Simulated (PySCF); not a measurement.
C₅H₄F₃O₂ (charge −1): NMR shielding calculation

C₅H₄F₃O₂, charge −1, SMILES O=C([O-])C1(C(F)(F)F)CC1, computed with GIAO PBE0/pcSseg-1 NMR shielding, non-relativistic, gas phase (PySCF 2.14.0).

The geometry comes from this level: GFN2-xTB, NEB image 2 of 0 to 8. It belongs to a series of runs on one base structure; here: NEB image 2 of 0 to 8. Figures and captions count atoms from 1; the log counts them from 0 in places.

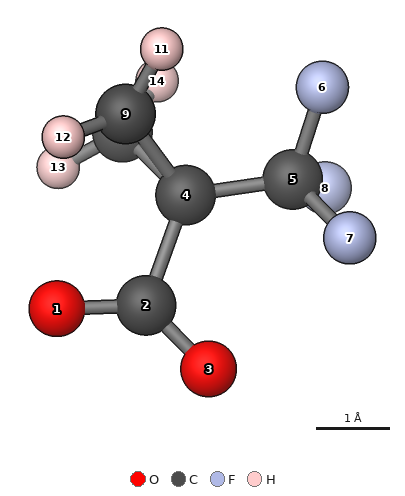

Fig. 1: The structure as given in the input (ball-and-stick view, seen at a tilt; atoms are numbered from 1 in the order of the input). Bond lengths as drawn: C–C 1.49 to 1.63 Å, C–F 1.34 to 1.38 Å, C–H 1.08 Å and C–O 1.22 to 1.23 Å.

## The input
```
{"job": {"kind": "nmr", "xc": "PBE0", "basis": "pcSseg-1", "pop": false}, "charge": -1, "multiplicity": 1}
O     -1.244000     1.799300    -1.199600
C     -0.091300     1.586300    -0.832600
O      0.929600     2.255900    -0.910000
C      0.068600     0.145100    -0.099100
C      1.420300    -0.263200     0.377200
F      1.592000    -1.626900     0.446000
F      2.456000     0.145800    -0.361500
F      1.688100     0.146900     1.643500
C     -0.881300    -0.937600    -0.533200
C     -1.082800    -0.263800     0.781600
H     -0.542400    -1.964600    -0.545300
H     -1.551800    -0.667200    -1.336000
H     -1.887000     0.453400     0.854100
H     -0.874800    -0.809900     1.692900
```

The first line tells a small driver script what to run in PySCF; the rest is the geometry in Å.

Launch command:
```bash
OMP_NUM_THREADS=1 python <driver script> task.json out
```

## Log
```
coarse grid: 13344 points
cycle   1  E = -641.8242725255  dE =  1.838e+00  |g| = 1.364e+00  |ddm| = 3.492e+00
cycle   2  E = -641.2428896255  dE =  5.814e-01  |g| = 2.286e+00  |ddm| = 3.898e+00
cycle   3  E = -642.1473799054  dE = -9.045e-01  |g| = 2.126e-01  |ddm| = 2.958e+00
cycle   4  E = -642.1553043842  dE = -7.924e-03  |g| = 1.083e-01  |ddm| = 3.005e-01
cycle   5  E = -642.1572528599  dE = -1.948e-03  |g| = 4.403e-02  |ddm| = 1.095e-01
cycle   6  E = -642.1575875879  dE = -3.347e-04  |g| = 1.157e-02  |ddm| = 4.505e-02
cycle   7  E = -642.1576128352  dE = -2.525e-05  |g| = 2.357e-03  |ddm| = 1.306e-02
cycle   8  E = -642.1576138155  dE = -9.803e-07  |g| = 7.012e-04  |ddm| = 2.931e-03
final grid: 134760 points
cycle   9  E = -642.2579955867  dE = -4.658e-05  |g| = 1.231e-02  |ddm| = 3.460e-02
cycle  10  E = -642.2579523869  dE =  4.320e-05  |g| = 1.981e-02  |ddm| = 2.829e-02
cycle  11  E = -642.2580238808  dE = -7.149e-05  |g| = 1.106e-03  |ddm| = 1.769e-02
cycle  12  E = -642.2580241152  dE = -2.344e-07  |g| = 3.418e-04  |ddm| = 9.791e-04
cycle  13  E = -642.2580241379  dE = -2.267e-08  |g| = 8.958e-05  |ddm| = 3.414e-04
cycle  14  E = -642.2580241389  dE = -1.030e-09  |g| = 3.942e-05  |ddm| = 8.811e-05
cycle  15  E = -642.2580241392  dE = -2.506e-10  |g| = 1.536e-05  |ddm| = 4.947e-05
```

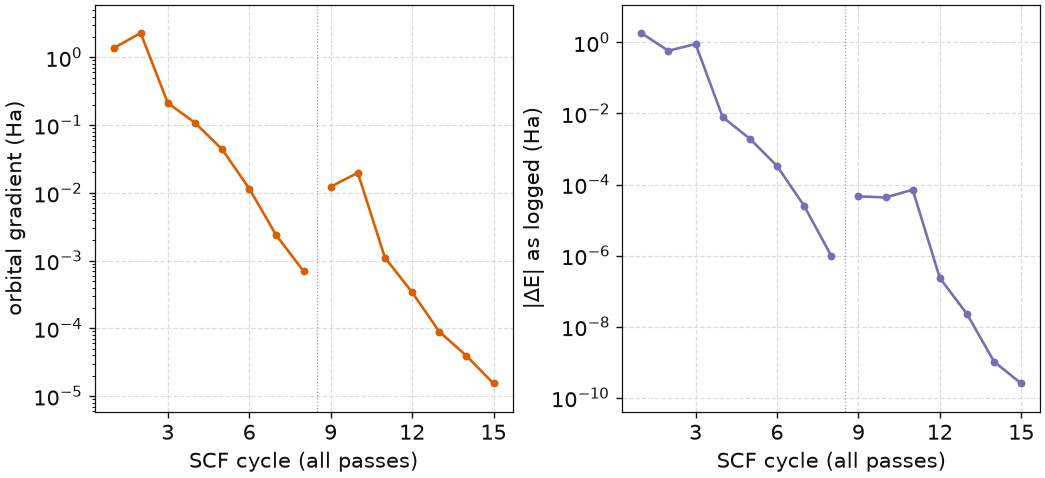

Fig. 2: Convergence of the self-consistent field: orbital gradient and size of the energy change against the SCF cycle. The dotted line marks the change from a coarse to the final integration grid. The first 8 cycles use a coarse grid, the final grid takes over at cycle 9, and the field converges after 15 cycles in all.

```
converged SCF energy = -642.2580241392

GIAO shielding tensors (ppm)
atom      isotropic    diamagn.    paramagn.     s11        s22        s33       span
  0 O       56.894     406.797    -349.902   -121.584     38.177    254.090    375.675
  1 C       24.680     237.616    -212.936    -69.090     51.715     91.417    160.507
  2 O       -8.006     404.673    -412.678   -229.529    -37.312    242.825    472.353
  3 C      159.964     261.057    -101.092    121.953    138.016    219.924     97.971
  4 C       46.433     237.840    -191.407     35.209     39.354     64.735     29.526
  5 F      245.612     477.088    -231.476    156.958    218.350    361.529    204.570
  6 F      251.378     472.504    -221.126    160.674    269.362    324.099    163.425
  7 F      238.500     475.688    -237.188    145.653    224.751    345.096    199.443
  8 C      174.188     252.841     -78.653    145.601    173.467    203.497     57.896
  9 C      176.329     252.462     -76.133    147.744    173.483    207.760     60.016
 10 H       31.270      32.521      -1.252     25.081     29.683     39.044     13.963
 11 H       30.806      32.069      -1.262     24.477     27.975     39.967     15.490
 12 H       30.908      32.090      -1.182     24.670     28.089     39.964     15.295
 13 H       31.642      32.308      -0.665     25.945     29.383     39.600     13.655
```

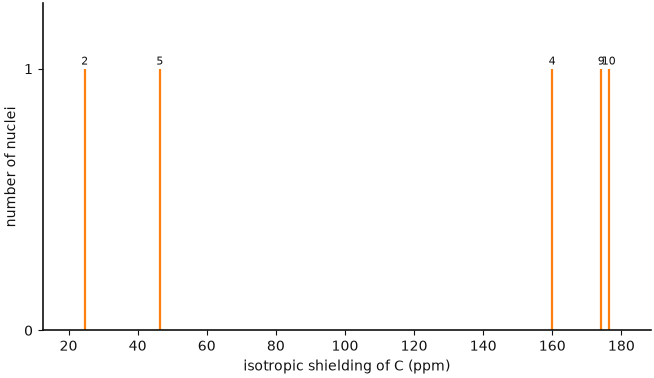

Fig. 3: Isotropic shieldings of the carbon nuclei in this fixed geometry, labelled by atom number; shielding grows to the right, so chemical shift grows to the left. The least shielded is C2 (24.7 ppm), the most shielded C10 (176.3 ppm).

## Summary

| quantity | value |
| --- | --- |
| outcome | converged |
| total energy | −642.258024 hartree |
| HOMO | −1.79 eV |
| LUMO | 5.66 eV |
| isotropic shielding, O | −8.0 to 56.9 ppm |
| isotropic shielding, C | 24.7 to 176.3 ppm |
| isotropic shielding, F | 238.5 to 251.4 ppm |
| isotropic shielding, H | 30.8 to 31.6 ppm |
| hardware | 1 CPU thread, shared host |
| wall time | 71 s |
| peak memory | 0.85 GiB |

Hardware used: one thread of Intel Xeon at 2.5 GHz. The machine was shared with other jobs.
